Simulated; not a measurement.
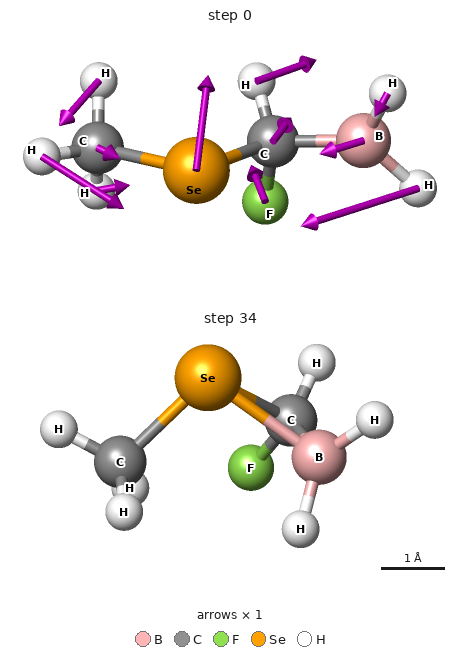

The structure of C₂H₆BFSe (coarse preliminary run) before (top) and after (bottom) a relaxation, at one scale. The purple arrows give the displacements, at their true length.

The picture is a ball-and-stick view, seen from a free direction.

The start comes from a force field.

The calculation used RKS PBE-D4/def2-SVP.

The input:
```yaml
crystal:
  periodic: [false, false, false]
  atoms:
    - {symbol: B, position_ang: [-1.345000, 1.680700, 0.334300]}
    - {symbol: C, position_ang: [-0.646100, 0.416200, -0.173600]}
    - {symbol: F, position_ang: [-0.465200, 0.499400, -1.550700]}
    - {symbol: Se, position_ang: [1.143300, 0.285100, 0.744400]}
    - {symbol: C, position_ang: [1.432700, -1.490000, -0.028600]}
    - {symbol: H, position_ang: [-1.677400, 2.594500, -0.445500]}
    - {symbol: H, position_ang: [-1.654900, 1.847400, 1.465900]}
    - {symbol: H, position_ang: [-1.232100, -0.449800, 0.048100]}
    - {symbol: H, position_ang: [0.636700, -2.176900, 0.329100]}
    - {symbol: H, position_ang: [2.407600, -1.849100, 0.393600]}
    - {symbol: H, position_ang: [1.465800, -1.414600, -1.096400]}
basis:
  gaussian: {orbitals: def2-SVP}
hamiltonian: {xc: pbe, dispersion: d4}
relax: {f_tol: 0.03, max_steps: 200}
```

Launched with:
```bash
dft run in.yaml --threads 4 --pin off --events-out ev --progress --plain --max-ram 10444MiB
```

Describe what moved and what it gained.

Over 31 accepted moves (34 points after the start) the energy falls by 0.918 eV. The largest force component goes from 1.8 to 0.019 eV/Å. The line search rejected the trial steps at points 18, 23, 31 of the run, counted from 0. The forces were under the threshold at step 21 (counted from 0), but the run went on from there. The atom that moves furthest after the best rigid fit is H6 (2.21 Å). Largest moves by element: H 2.21 Å, Se 1.65 Å, F 0.80 Å, B 0.78 Å, C 0.75 Å. Among the contacts that change: B1–Se4 2.882 → 2.177 Å, C2–Se4 2.015 → 2.114 Å, C2–H8 1.069 → 1.107 Å, C2–F3 1.391 → 1.358 Å. Among the angles between lasting bonds that change: B1–C2–Se4 107.9° → 71.0°, B1–C2–H8 110.5° → 125.3°, B1–C2–F3 109.8° → 122.1°. Among other motions, groups turn about C2–Se4 by about 90°, Se4–C5 by about 80°. The run took 43 s on 4 threads of Intel Xeon @ 2.60GHz, with other jobs on the host.
